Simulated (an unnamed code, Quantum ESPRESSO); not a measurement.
# Charging Cd(0001), 4 layers, part 3 of 5

Wanted: the capacitance of Cd(0001), 4 layers by the effective screening medium.

Quantum ESPRESSO 7.5; plane-wave DFT, PBE, GBRV ultrasoft pseudopotentials; geometry by the unnamed code with PAW datasets.

So far. Step 3 (Self-consistent run: charge -0.0231 e): Gauss's law asks for a slope of 180.95 q/A = -0.544 eV/Å in the gap; the run gives -0.542. Step 4 (Ground state: charge -0.0115 e): The electrode's potential over the Fermi level goes from 1.411 to 2.534 eV, the far face's from 3.707 to 3.712 eV.

## (5) Ground state

The input, q2.in:

```
&control
  prefix = 'q2'
  outdir = './out'
  pseudo_dir = './pseudo'
  calculation = 'scf'
  tprnfor = .true.
/
&system
  ibrav = 0
  nat = 4
  ntyp = 1
  ecutwfc = 40
  ecutrho = 200
  occupations = 'smearing'
  smearing = 'mv'
  degauss = 0.02
  assume_isolated = 'esm'
  esm_bc = 'bc3'
  tot_charge = 0.0
/
&electrons
  conv_thr = 1e-08
  mixing_beta = 0.4
  electron_maxstep = 120
  mixing_mode = 'local-TF'
  startingpot = 'file'
/
ATOMIC_SPECIES
  Cd  112.4140  cd_pbe_v1.uspp.F.UPF
CELL_PARAMETERS angstrom
  2.98000000001292 0.00000000000000 0.00000000000000
  1.49000000000646 2.58075570328881 0.00000000000000
  0.00000000000000 0.00000000000000 23.43042000000000
ATOMIC_POSITIONS crystal
  Cd  0.666666666667 0.666666666667 -0.119897299412
  Cd  0.000000000000 0.000000000000 0.000038237388
  Cd  0.666666666667 0.666666666667 0.124319361940
  Cd  -0.000000000000 0.000000000000 0.247935977336
K_POINTS automatic
  12 12 1 0 0 0
```

Run with:

```bash
$ cp -r out/q1.save out/q2.save
$ OMP_NUM_THREADS=1 mpirun -n 4 pw.x -nk 4 -in q2.in > q2.out
```

Log:

```text
[banner, memory and clock lines left out]
Program PWSCF v.7.5 starts
[...]
Message from routine setup:
[...]
number of electrons       =        48.00
     number of Kohn-Sham states=           29
     kinetic-energy cutoff     =      40.0000  Ry
     charge density cutoff     =     200.0000  Ry
[...]
number of k points=    19  Marzari-Vanderbilt smearing, width (Ry)=  0.0200
[...]
Dense  grid:    58075 G-vectors     FFT dimensions: (  25,  25, 200)
[...]
The initial density is read from file :
[...]
negative rho (up, down):  8.882E-02 0.000E+00
     Starting wfcs are   36 randomized atomic wfcs
[...]
negative rho (up, down):  8.897E-02 0.000E+00
[...]
estimated scf accuracy    <       0.17053926 Ry
[...]
negative rho (up, down):  8.937E-02 0.000E+00
[...]
estimated scf accuracy    <       0.08877542 Ry
[...]
negative rho (up, down):  8.875E-02 0.000E+00
[...]
estimated scf accuracy    <       0.00161675 Ry
[...]
negative rho (up, down):  8.838E-02 0.000E+00
[...]
estimated scf accuracy    <       0.00247223 Ry
[...]
negative rho (up, down):  8.842E-02 0.000E+00
[...]
estimated scf accuracy    <       0.00072810 Ry
[...]
negative rho (up, down):  8.861E-02 0.000E+00
[...]
estimated scf accuracy    <       0.00083321 Ry
[...]
negative rho (up, down):  8.882E-02 0.000E+00
[...]
estimated scf accuracy    <       0.00037731 Ry
[...]
negative rho (up, down):  8.871E-02 0.000E+00
[...]
estimated scf accuracy    <       0.00028403 Ry
[...]
negative rho (up, down):  8.853E-02 0.000E+00
[...]
estimated scf accuracy    <       0.00011387 Ry
[...]
negative rho (up, down):  8.860E-02 0.000E+00
[...]
estimated scf accuracy    <       0.00002156 Ry
[...]
negative rho (up, down):  8.875E-02 0.000E+00
[...]
estimated scf accuracy    <       0.00000904 Ry
[...]
negative rho (up, down):  8.880E-02 0.000E+00
[...]
estimated scf accuracy    <       0.00002979 Ry
[...]
negative rho (up, down):  8.883E-02 0.000E+00
[...]
estimated scf accuracy    <       0.00001760 Ry
[...]
negative rho (up, down):  8.884E-02 0.000E+00
[...]
estimated scf accuracy    <       0.00000289 Ry
[...]
negative rho (up, down):  8.883E-02 0.000E+00
[...]
estimated scf accuracy    <       0.00000055 Ry
[...]
negative rho (up, down):  8.882E-02 0.000E+00
[...]
estimated scf accuracy    <       0.00000047 Ry
[...]
negative rho (up, down):  8.884E-02 0.000E+00
[...]
estimated scf accuracy    <       0.00000013 Ry
[...]
negative rho (up, down):  8.884E-02 0.000E+00
[...]
estimated scf accuracy    <       0.00000007 Ry
[...]
negative rho (up, down):  8.884E-02 0.000E+00
[...]
estimated scf accuracy    <       0.00000003 Ry
[...]
negative rho (up, down):  8.884E-02 0.000E+00
[...]
estimated scf accuracy    <       0.00000002 Ry
[...]
negative rho (up, down):  8.884E-02 0.000E+00
[...]
the Fermi energy is    -3.6805 ev
!    total energy              =    -458.88407766 Ry
     estimated scf accuracy    <          4.0E-09 Ry
     smearing contrib. (-TS)   =      -0.00013503 Ry
     internal energy E=F+TS    =    -458.88394263 Ry
[...]
one-electron contribution =  -33407.42979223 Ry
     hartree contribution      =   16725.66875188 Ry
     xc contribution           =    -157.42849279 Ry
     ewald contribution        =   16380.30559051 Ry
     convergence has been achieved in  21 iterations
     negative rho (up, down):  8.884E-02 0.000E+00
[...]
Total force =     0.005629     Total SCF correction =     0.000498
[...]
```

Numbers from this step:

```
Fermi energy                                                   : -3.680 eV
vacuum line at the lower end of the cell, over the Fermi level : 3.723 eV
slope of the potential above                                   : 2.92e-4 eV/Å
vacuum line at the upper end of the cell, over the Fermi level : 3.681 eV
```

The run needed 21 iterations to bring the estimated error under 1e-08 Ry.

The electrode's potential over the Fermi level goes from 2.534 to 3.681 eV, the far face's from 3.712 to 3.723 eV.

## (6) SCF with pw.x: charge 0.0115 e

q3.in, as its differences from the input of step 5:

```diff
@@ -1,3 +1,3 @@
 &control
-  prefix = 'q2'
+  prefix = 'q3'
   outdir = './out'
@@ -18,3 +18,3 @@
   esm_bc = 'bc3'
-  tot_charge = 0.0
+  tot_charge = 0.0115
 /
```

Run with:

```bash
$ cp -r out/q2.save out/q3.save
$ OMP_NUM_THREADS=1 mpirun -n 4 pw.x -nk 4 -in q3.in > q3.out
```

Log:

```text
[banner, memory and clock lines left out]
Program PWSCF v.7.5 starts
[...]
Message from routine setup:
[...]
number of electrons       =        47.99
     number of Kohn-Sham states=           29
     kinetic-energy cutoff     =      40.0000  Ry
     charge density cutoff     =     200.0000  Ry
[...]
number of k points=    19  Marzari-Vanderbilt smearing, width (Ry)=  0.0200
[...]
Dense  grid:    58075 G-vectors     FFT dimensions: (  25,  25, 200)
[...]
The initial density is read from file :
[...]
negative rho (up, down):  8.882E-02 0.000E+00
     Starting wfcs are   36 randomized atomic wfcs
[...]
negative rho (up, down):  8.896E-02 0.000E+00
[...]
estimated scf accuracy    <       0.16983751 Ry
[...]
negative rho (up, down):  8.940E-02 0.000E+00
[...]
estimated scf accuracy    <       0.08891125 Ry
[...]
negative rho (up, down):  8.879E-02 0.000E+00
[...]
estimated scf accuracy    <       0.00160512 Ry
[...]
negative rho (up, down):  8.839E-02 0.000E+00
[...]
estimated scf accuracy    <       0.00234798 Ry
[...]
negative rho (up, down):  8.843E-02 0.000E+00
[...]
estimated scf accuracy    <       0.00078023 Ry
[...]
negative rho (up, down):  8.861E-02 0.000E+00
[...]
estimated scf accuracy    <       0.00079011 Ry
[...]
negative rho (up, down):  8.877E-02 0.000E+00
[...]
estimated scf accuracy    <       0.00049551 Ry
[...]
negative rho (up, down):  8.862E-02 0.000E+00
[...]
estimated scf accuracy    <       0.00012472 Ry
[...]
negative rho (up, down):  8.855E-02 0.000E+00
[...]
estimated scf accuracy    <       0.00006804 Ry
[...]
negative rho (up, down):  8.860E-02 0.000E+00
[...]
estimated scf accuracy    <       0.00009657 Ry
[...]
negative rho (up, down):  8.878E-02 0.000E+00
[...]
estimated scf accuracy    <       0.00001647 Ry
[...]
negative rho (up, down):  8.868E-02 0.000E+00
[...]
estimated scf accuracy    <       0.00004487 Ry
[...]
negative rho (up, down):  8.865E-02 0.000E+00
[...]
estimated scf accuracy    <       0.00001477 Ry
[...]
negative rho (up, down):  8.885E-02 0.000E+00
[...]
estimated scf accuracy    <       0.00000538 Ry
[...]
negative rho (up, down):  8.883E-02 0.000E+00
[...]
estimated scf accuracy    <       0.00000070 Ry
[...]
negative rho (up, down):  8.881E-02 0.000E+00
[...]
estimated scf accuracy    <       0.00000024 Ry
[...]
negative rho (up, down):  8.882E-02 0.000E+00
[...]
estimated scf accuracy    <       0.00000037 Ry
[...]
negative rho (up, down):  8.884E-02 0.000E+00
[...]
estimated scf accuracy    <       0.00000026 Ry
[...]
negative rho (up, down):  8.884E-02 0.000E+00
[...]
the Fermi energy is    -4.8492 ev
!    total energy              =    -458.88040459 Ry
     estimated scf accuracy    <          7.5E-09 Ry
     smearing contrib. (-TS)   =      -0.00012535 Ry
     internal energy E=F+TS    =    -458.88027925 Ry
[...]
one-electron contribution =  -33403.34632048 Ry
     hartree contribution      =   16721.58473253 Ry
     xc contribution           =    -157.42428180 Ry
     ewald contribution        =   16380.30559051 Ry
     convergence has been achieved in  19 iterations
     negative rho (up, down):  8.884E-02 0.000E+00
[...]
Total force =     0.005244     Total SCF correction =     0.000669
[...]
```

Read from the output:

```
Fermi energy                                                   : -4.849 eV
vacuum line at the lower end of the cell, over the Fermi level : 3.737 eV
slope of the potential above                                   : 0.2705 eV/Å
vacuum line at the upper end of the cell, over the Fermi level : 4.849 eV
```

The electrode's potential over the Fermi level goes from 3.681 to 4.849 eV, the far face's from 3.723 to 3.737 eV.

## (7) SCF with pw.x: charge 0.0231 e

q4.in, as its differences from the input of step 6:

```diff
@@ -1,3 +1,3 @@
 &control
-  prefix = 'q3'
+  prefix = 'q4'
   outdir = './out'
@@ -18,3 +18,3 @@
   esm_bc = 'bc3'
-  tot_charge = 0.0115
+  tot_charge = 0.0231
 /
```

Run with:

```bash
$ cp -r out/q3.save out/q4.save
$ OMP_NUM_THREADS=1 mpirun -n 4 pw.x -nk 4 -in q4.in > q4.out
```

Log:

```text
[banner, memory and clock lines left out]
Program PWSCF v.7.5 starts
[...]
Message from routine setup:
[...]
number of electrons       =        47.98
     number of Kohn-Sham states=           29
     kinetic-energy cutoff     =      40.0000  Ry
     charge density cutoff     =     200.0000  Ry
[...]
number of k points=    19  Marzari-Vanderbilt smearing, width (Ry)=  0.0200
[...]
Dense  grid:    58075 G-vectors     FFT dimensions: (  25,  25, 200)
[...]
The initial density is read from file :
[...]
negative rho (up, down):  8.882E-02 0.000E+00
     Starting wfcs are   36 randomized atomic wfcs
[...]
negative rho (up, down):  8.896E-02 0.000E+00
[...]
estimated scf accuracy    <       0.17307083 Ry
[...]
negative rho (up, down):  8.941E-02 0.000E+00
[...]
estimated scf accuracy    <       0.09041880 Ry
[...]
negative rho (up, down):  8.882E-02 0.000E+00
[...]
estimated scf accuracy    <       0.00160157 Ry
[...]
negative rho (up, down):  8.839E-02 0.000E+00
[...]
estimated scf accuracy    <       0.00220609 Ry
[...]
negative rho (up, down):  8.843E-02 0.000E+00
[...]
estimated scf accuracy    <       0.00087276 Ry
[...]
negative rho (up, down):  8.861E-02 0.000E+00
[...]
estimated scf accuracy    <       0.00076391 Ry
[...]
negative rho (up, down):  8.876E-02 0.000E+00
[...]
estimated scf accuracy    <       0.00044161 Ry
[...]
negative rho (up, down):  8.861E-02 0.000E+00
[...]
estimated scf accuracy    <       0.00010574 Ry
[...]
negative rho (up, down):  8.855E-02 0.000E+00
[...]
estimated scf accuracy    <       0.00006998 Ry
[...]
negative rho (up, down):  8.860E-02 0.000E+00
[...]
estimated scf accuracy    <       0.00010066 Ry
[...]
negative rho (up, down):  8.880E-02 0.000E+00
[...]
estimated scf accuracy    <       0.00001300 Ry
[...]
negative rho (up, down):  8.868E-02 0.000E+00
[...]
estimated scf accuracy    <       0.00002714 Ry
[...]
negative rho (up, down):  8.871E-02 0.000E+00
[...]
estimated scf accuracy    <       0.00001528 Ry
[...]
negative rho (up, down):  8.880E-02 0.000E+00
[...]
estimated scf accuracy    <       0.00001701 Ry
[...]
negative rho (up, down):  8.881E-02 0.000E+00
[...]
estimated scf accuracy    <       0.00000136 Ry
[...]
negative rho (up, down):  8.881E-02 0.000E+00
[...]
estimated scf accuracy    <       0.00000413 Ry
[...]
negative rho (up, down):  8.882E-02 0.000E+00
[...]
estimated scf accuracy    <       0.00000246 Ry
[...]
negative rho (up, down):  8.883E-02 0.000E+00
[...]
estimated scf accuracy    <       0.00000088 Ry
[...]
negative rho (up, down):  8.883E-02 0.000E+00
[...]
estimated scf accuracy    <       0.00000039 Ry
[...]
negative rho (up, down):  8.883E-02 0.000E+00
[...]
estimated scf accuracy    <       0.00000004 Ry
[...]
negative rho (up, down):  8.883E-02 0.000E+00
[...]
estimated scf accuracy    <       0.00000006 Ry
[...]
negative rho (up, down):  8.883E-02 0.000E+00
[...]
estimated scf accuracy    <       0.00000006 Ry
[...]
negative rho (up, down):  8.884E-02 0.000E+00
[...]
estimated scf accuracy    <       0.00000004 Ry
[...]
negative rho (up, down):  8.884E-02 0.000E+00
[...]
estimated scf accuracy    <       0.00000004 Ry
[...]
negative rho (up, down):  8.885E-02 0.000E+00
[...]
estimated scf accuracy    <       0.00000002 Ry
[...]
negative rho (up, down):  8.885E-02 0.000E+00
[...]
estimated scf accuracy    <       0.00000006 Ry
[...]
negative rho (up, down):  8.885E-02 0.000E+00
[...]
estimated scf accuracy    <       0.00000006 Ry
[...]
negative rho (up, down):  8.885E-02 0.000E+00
[...]
estimated scf accuracy    <       0.00000006 Ry
[...]
negative rho (up, down):  8.884E-02 0.000E+00
[...]
estimated scf accuracy    <       0.00000006 Ry
[...]
negative rho (up, down):  8.884E-02 0.000E+00
[...]
the Fermi energy is    -6.0470 ev
!    total energy              =    -458.87572463 Ry
     estimated scf accuracy    <          2.6E-09 Ry
     smearing contrib. (-TS)   =      -0.00011292 Ry
     internal energy E=F+TS    =    -458.87561171 Ry
[...]
one-electron contribution =  -33399.13706899 Ry
     hartree contribution      =   16717.37556318 Ry
     xc contribution           =    -157.41969641 Ry
     ewald contribution        =   16380.30559051 Ry
     convergence has been achieved in  30 iterations
     negative rho (up, down):  8.884E-02 0.000E+00
[...]
Total force =     0.005432     Total SCF correction =     0.000237
[...]
```

Read from the output:

| Item | Value |
| --- | --- |
| Fermi energy | -6.047 eV |
| vacuum line at the lower end of the cell, over the Fermi level | 3.741 eV |
| slope of the potential above | 0.5430 eV/Å |
| vacuum line at the upper end of the cell, over the Fermi level | 6.047 eV |

The electrode's potential over the Fermi level goes from 4.849 to 6.047 eV, the far face's from 3.737 to 3.741 eV.

## (8) Self-consistent run: charge 0.0461 e

q5.in, as its differences from the input of step 7:

```diff
@@ -1,3 +1,3 @@
 &control
-  prefix = 'q4'
+  prefix = 'q5'
   outdir = './out'
@@ -18,3 +18,3 @@
   esm_bc = 'bc3'
-  tot_charge = 0.0231
+  tot_charge = 0.0461
 /
```

Run with:

```bash
$ cp -r out/q4.save out/q5.save
$ OMP_NUM_THREADS=1 mpirun -n 4 pw.x -nk 4 -in q5.in > q5.out
```

Log:

```text
[banner, memory and clock lines left out]
Program PWSCF v.7.5 starts
[...]
Message from routine setup:
[...]
number of electrons       =        47.95
     number of Kohn-Sham states=           29
     kinetic-energy cutoff     =      40.0000  Ry
     charge density cutoff     =     200.0000  Ry
[...]
number of k points=    19  Marzari-Vanderbilt smearing, width (Ry)=  0.0200
[...]
Dense  grid:    58075 G-vectors     FFT dimensions: (  25,  25, 200)
[...]
The initial density is read from file :
[...]
negative rho (up, down):  8.880E-02 0.000E+00
     Starting wfcs are   36 randomized atomic wfcs
[...]
negative rho (up, down):  8.962E-02 0.000E+00
[...]
estimated scf accuracy    <       0.99016185 Ry
[...]
negative rho (up, down):  9.120E-02 0.000E+00
[...]
estimated scf accuracy    <       0.44587722 Ry
[...]
negative rho (up, down):  8.983E-02 0.000E+00
[...]
estimated scf accuracy    <       0.01390954 Ry
[...]
negative rho (up, down):  8.841E-02 0.000E+00
[...]
estimated scf accuracy    <       0.01622860 Ry
[...]
negative rho (up, down):  8.822E-02 0.000E+00
[...]
estimated scf accuracy    <       0.00377363 Ry
[...]
negative rho (up, down):  8.829E-02 0.000E+00
[...]
estimated scf accuracy    <       0.00441100 Ry
[...]
negative rho (up, down):  8.853E-02 0.000E+00
[...]
estimated scf accuracy    <       0.00892955 Ry
[...]
negative rho (up, down):  8.831E-02 0.000E+00
[...]
estimated scf accuracy    <       0.00010699 Ry
[...]
negative rho (up, down):  8.829E-02 0.000E+00
[...]
estimated scf accuracy    <       0.00019688 Ry
[...]
negative rho (up, down):  8.842E-02 0.000E+00
[...]
estimated scf accuracy    <       0.00018888 Ry
[...]
negative rho (up, down):  8.881E-02 0.000E+00
[...]
estimated scf accuracy    <       0.00011290 Ry
[...]
negative rho (up, down):  8.881E-02 0.000E+00
[...]
estimated scf accuracy    <       0.00006248 Ry
[...]
negative rho (up, down):  8.879E-02 0.000E+00
[...]
estimated scf accuracy    <       0.00004543 Ry
[...]
negative rho (up, down):  8.894E-02 0.000E+00
[...]
estimated scf accuracy    <       0.00002010 Ry
[...]
negative rho (up, down):  8.893E-02 0.000E+00
[...]
estimated scf accuracy    <       0.00002084 Ry
[...]
negative rho (up, down):  8.882E-02 0.000E+00
[...]
estimated scf accuracy    <       0.00002136 Ry
[...]
negative rho (up, down):  8.871E-02 0.000E+00
[...]
estimated scf accuracy    <       0.00001301 Ry
[...]
negative rho (up, down):  8.877E-02 0.000E+00
[...]
estimated scf accuracy    <       0.00000335 Ry
[...]
negative rho (up, down):  8.879E-02 0.000E+00
[...]
estimated scf accuracy    <       0.00000503 Ry
[...]
negative rho (up, down):  8.879E-02 0.000E+00
[...]
estimated scf accuracy    <       0.00000425 Ry
[...]
negative rho (up, down):  8.881E-02 0.000E+00
[...]
estimated scf accuracy    <       0.00000494 Ry
[...]
negative rho (up, down):  8.884E-02 0.000E+00
[...]
estimated scf accuracy    <       0.00000797 Ry
[...]
negative rho (up, down):  8.883E-02 0.000E+00
[...]
estimated scf accuracy    <       0.00000509 Ry
[...]
negative rho (up, down):  8.876E-02 0.000E+00
[...]
estimated scf accuracy    <       0.00000781 Ry
[...]
negative rho (up, down):  8.877E-02 0.000E+00
[...]
estimated scf accuracy    <       0.00000200 Ry
[...]
negative rho (up, down):  8.882E-02 0.000E+00
[...]
estimated scf accuracy    <       0.00000121 Ry
[...]
negative rho (up, down):  8.883E-02 0.000E+00
[...]
estimated scf accuracy    <       0.00000013 Ry
[...]
negative rho (up, down):  8.883E-02 0.000E+00
[...]
estimated scf accuracy    <       0.00000017 Ry
[...]
negative rho (up, down):  8.883E-02 0.000E+00
[...]
estimated scf accuracy    <       0.00000002 Ry
[...]
negative rho (up, down):  8.883E-02 0.000E+00
[...]
estimated scf accuracy    <       0.00000002 Ry
[...]
negative rho (up, down):  8.884E-02 0.000E+00
[...]
the Fermi energy is    -8.4641 ev
!    total energy              =    -458.86343760 Ry
     estimated scf accuracy    <          1.8E-09 Ry
     smearing contrib. (-TS)   =      -0.00006361 Ry
     internal energy E=F+TS    =    -458.86337398 Ry
[...]
one-electron contribution =  -33390.67371200 Ry
     hartree contribution      =   16708.91532668 Ry
     xc contribution           =    -157.41057916 Ry
     ewald contribution        =   16380.30559051 Ry
     convergence has been achieved in  31 iterations
     negative rho (up, down):  8.884E-02 0.000E+00
[...]
Total force =     0.005271     Total SCF correction =     0.000090
[...]
```

Numbers from this step:

| Quantity | Value |
| --- | --- |
| Fermi energy | -8.464 eV |
| vacuum line at the lower end of the cell, over the Fermi level | 3.759 eV |
| slope of the potential above | 1.084 eV/Å |
| vacuum line at the upper end of the cell, over the Fermi level | 8.463 eV |

The electrode's potential over the Fermi level goes from 6.047 to 8.463 eV, the far face's from 3.741 to 3.759 eV.

Gauss's law asks for a slope of 180.95 q/A = 1.085 eV/Å in the gap; the run gives 1.084.

Each curve counts from the Fermi level of its own run.

The potential energy (potential at -0.0231 e) oscillates, so the rows of the table below give means over windows of 2.92 Å about each position, cut where the curve ends. Its maxima inside the range that stand out by 2 % of the span (Å: eV): -1.4: 1.10, 1.4: 1.42, 4.3: 1.42, 8.1: 3.15. Its minima: -2.8: -14.1, 0.0: -14.2, 2.9: -14.1, 5.9: -14.0.

The runs together. Table of potential energy by z; means over each step:

| z (Å) | potential at -0.0231 e (eV) | potential at -0.0115 e (eV) | potential at 0 e (eV) | potential at 0.0115 e (eV) | potential at 0.0231 e (eV) | potential at 0.0461 e (eV) |
| --- | --- | --- | --- | --- | --- | --- |
| -10.26 | 3.71 | 3.71 | 3.72 | 3.74 | 3.74 | 3.76 |
| -7.34 | 3.70 | 3.71 | 3.72 | 3.73 | 3.74 | 3.76 |
| -4.42 | -0.0743 | -0.0694 | -0.0607 | -0.0493 | -0.0478 | -0.0348 |
| -1.50 | -6.24 | -6.24 | -6.23 | -6.22 | -6.22 | -6.22 |
| 1.42 | -5.68 | -5.67 | -5.67 | -5.66 | -5.66 | -5.65 |
| 4.34 | -5.72 | -5.71 | -5.70 | -5.69 | -5.68 | -5.66 |
| 7.26 | -1.23 | -1.13 | -1.03 | -0.924 | -0.807 | -0.556 |
| 10.18 | 2.25 | 2.95 | 3.68 | 4.42 | 5.20 | 6.77 |

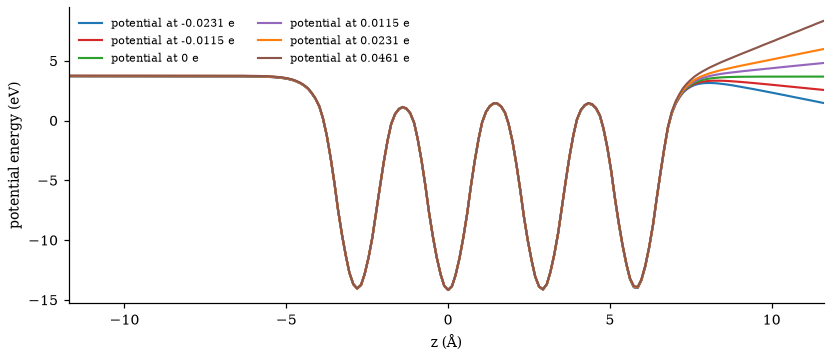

Potential energy against z.

(Continued in part 4 of 5.)

[Logs are printed without paths, hosts, clocks, repeated set-up lines and the standing remarks that a program may print on its own settings, such as how far it seeks lower states.]

[Hosts, paths, dates, database ids (printed as entryN), source tags and the programs' standing remarks are cut or masked in the printed files.]

[Maps of the electrostatic potential energy from the unnamed code leave out the sawtooth potential of an applied field or a dipole correction, so their vacuum need not be flat; planar profiles and work functions include it.]
